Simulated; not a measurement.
CH9NSi3 (SMILES N[SiH]1C[SiH2][SiH2]1)

Input file:

```
crystal:
  periodic: [false, false, false]
  atoms:
    - { symbol: "N", position_ang: [-0.8622, 2.1085, 0.542] }
    - { symbol: Si, position_ang: [-0.6706, 0.479, 0.5973] }
    - { symbol: C, position_ang: [-0.9031, -0.3523, -1.1017] }
    - { symbol: Si, position_ang: [0.4743, -1.7048, -0.6724] }
    - { symbol: Si, position_ang: [1.5111, -0.2378, 0.6475] }
    - { symbol: H, position_ang: [-0.7231, 2.6101, 1.4269] }
    - { symbol: H, position_ang: [-0.2701, 2.6048, -0.1423] }
    - { symbol: H, position_ang: [-1.4735, -0.0785, 1.6594] }
    - { symbol: H, position_ang: [-1.8709, -0.7184, -1.2448] }
    - { symbol: H, position_ang: [-0.5514, 0.2713, -1.9057] }
    - { symbol: H, position_ang: [-0.2129, -2.8417, 0.113] }
    - { symbol: H, position_ang: [1.19, -2.1681, -1.8362] }
    - { symbol: H, position_ang: [1.9314, -0.7046, 1.9728] }
    - { symbol: H, position_ang: [2.4181, 0.7031, -0.027] }
basis:
  gaussian:
    orbitals: cc-pVDZ
hamiltonian:
  xc:
    name: wB97X-V
output:
  orbitals: {}
```

Run with:

```sh
python
```

Theory: SCF wB97X-V, Gaussian basis.

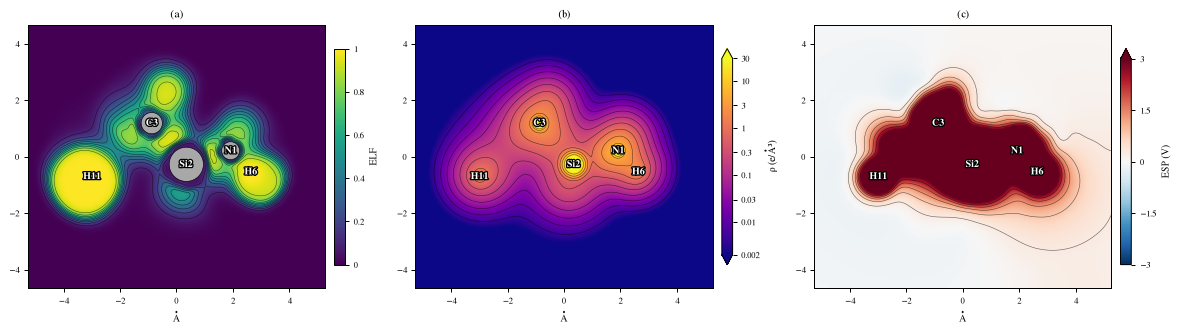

Figure 1. (a) electron localisation function; (b) electron density; (c) electrostatic potential on the plane of atoms N1, Si2 and C3. Grey discs cover the atomic cores in the ELF map.

What does the map show?

Answer. Atoms in the plane: N, Si, C and H.
Si–N (1.64 Å): the density is about 1.2 e/Å³ at the midpoint; the ELF peaks at about 0.90 between the atoms; a short, strongly polar bond.
C–Si (1.91 Å): ρ is about 0.89 e/Å³ halfway; the ELF peaks at about 0.95 between the atoms, as expected for a shared electron pair.
N–H (1.03 Å): ρ is about 2.7 e/Å³ halfway; the ELF climbs to about 1 towards the hydrogen, as it does in any bond to H: an ordinary covalent bond to hydrogen.
The potential has no marked negative region in this plane.

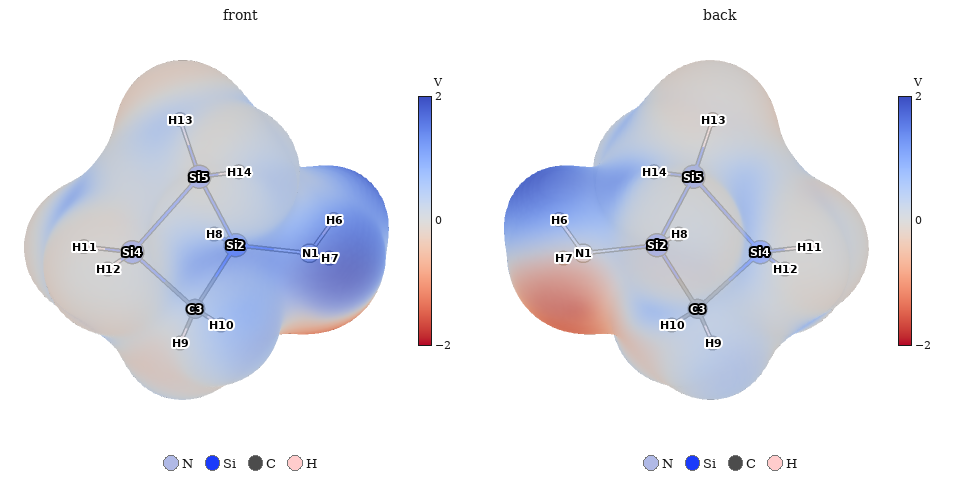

Figure 2. The electrostatic potential painted on the density surface at 0.002 e/bohr³, seen from the front and from behind; red is negative and blue positive.

Which sites attract a positive test charge, and which a negative one?

Answer. A positive charge is drawn to the negative regions and a negative charge to the positive ones. The most negative region (about −1.4 V) lies over N1, the most positive (about +1.7 V) over H6 and H7. N1 is a likely acceptor of a hydrogen bond.

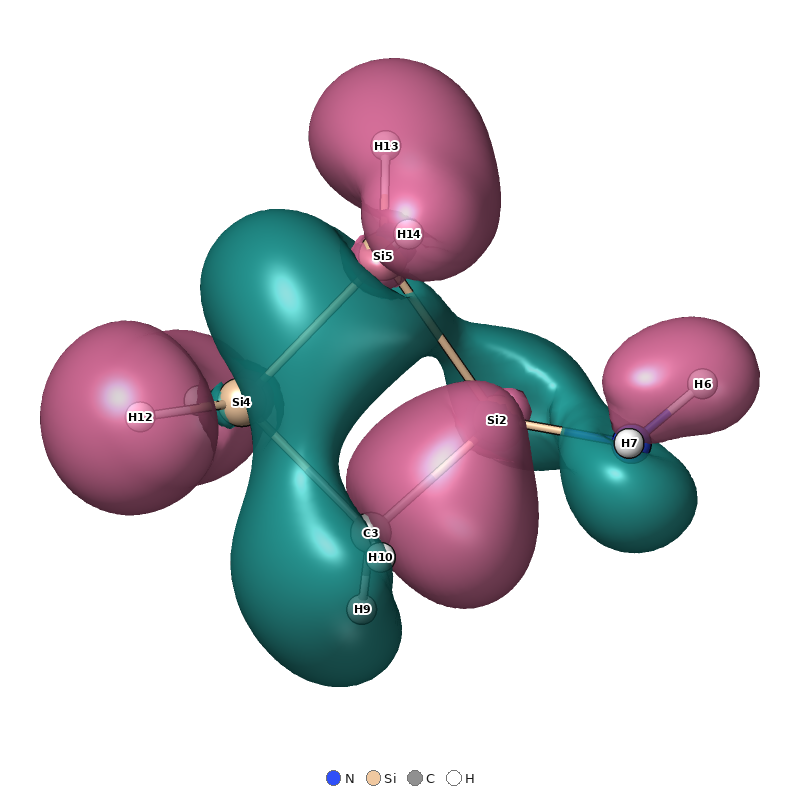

Figure 3. The HOMO−1 at ±0.06 Å⁻³ᐟ² (teal and pink are the two phases), seen at an oblique angle.

Where does this orbital lie, and at what energy?

Answer. It lies mainly on C3 (about 25 %), Si4 (about 20 %), Si5 (about 15 %), Si2 (about 15 %) and H12 (about 5 %). Its energy is −10.13 eV.

The run behind this (14 atoms in its input) took 28 s on one thread of Arm Neoverse V1. The host was shared with other jobs. The program was a development build.
